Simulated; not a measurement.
# C2H8BN: the cost of one run

Method: RKS PBE0-D4/6-31G*.

## (1) The starting structure

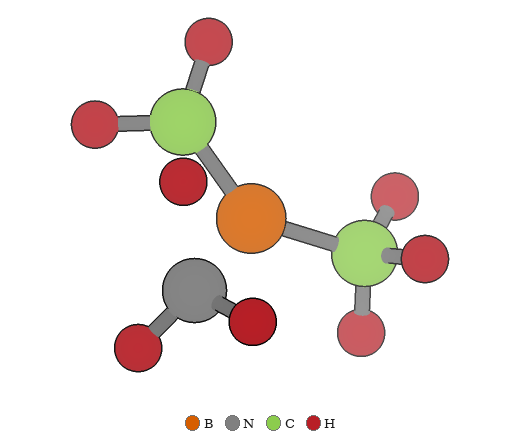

Start, viewed from a chosen angle; boron orange, nitrogen grey, carbon green, hydrogen red.

Coordinates:

```xyz
12

B    -0.1854    0.0402   -0.2411
N     0.9325   -1.1106    0.5802
C    -1.4091   -0.5454    0.3282
H    -0.3064   -0.9435    1.0902
C     0.3783    1.3979   -0.7818
H     1.2916   -1.8881    0.0405
H     1.7017   -0.6315    1.0272
H    -1.6765   -1.5913    0.2275
H    -2.3095    0.0373    0.4934
H     0.9483    1.9304   -0.0212
H     1.0516    1.2443   -1.6252
H    -0.4170    2.0603   -1.1178
```

## (2) A restrained relaxation towards end A

Springs on the bonds that form and break draw the guess towards this end; the thresholds are loose.

Input file input.yaml:

```yaml
crystal:
  periodic: [false, false, false]
  atoms:
    - { symbol: B, position_ang: [-0.1854, 0.0402, -0.2411] }
    - { symbol: "N", position_ang: [0.9325, -1.1106, 0.5802] }
    - { symbol: C, position_ang: [-1.4091, -0.5454, 0.3282] }
    - { symbol: H, position_ang: [-0.3064, -0.9435, 1.0902] }
    - { symbol: C, position_ang: [0.3783, 1.3979, -0.7818] }
    - { symbol: H, position_ang: [1.2916, -1.8881, 0.0405] }
    - { symbol: H, position_ang: [1.7017, -0.6315, 1.0272] }
    - { symbol: H, position_ang: [-1.6765, -1.5913, 0.2275] }
    - { symbol: H, position_ang: [-2.3095, 0.0373, 0.4934] }
    - { symbol: H, position_ang: [0.9483, 1.9304, -0.0212] }
    - { symbol: H, position_ang: [1.0516, 1.2443, -1.6252] }
    - { symbol: H, position_ang: [-0.417, 2.0603, -1.1178] }
basis:
  gaussian: { orbitals: "6-31G*" }
hamiltonian:
  xc: pbe0
  dispersion: d4
relax:
  f_tol: 0.15
  max_steps: 25
  restrain:
    - { distance: [3, 1], at: 2.32, k: 30.0 }
    - { distance: [0, 1], at: 1.55, k: 30.0 }
    - { distance: [3, 2], at: 1.07, k: 30.0 }
```

The run is started by

```sh
dft run input.yaml --threads 2 --pin off --max-ram 3072MiB --backend cpu --events-out ev --progress --plain --runs-dir out
```

What time and memory should one allow on 2 threads of Arm Neoverse V2, shared host?

About 28 s, with a peak of 0.14 GiB.
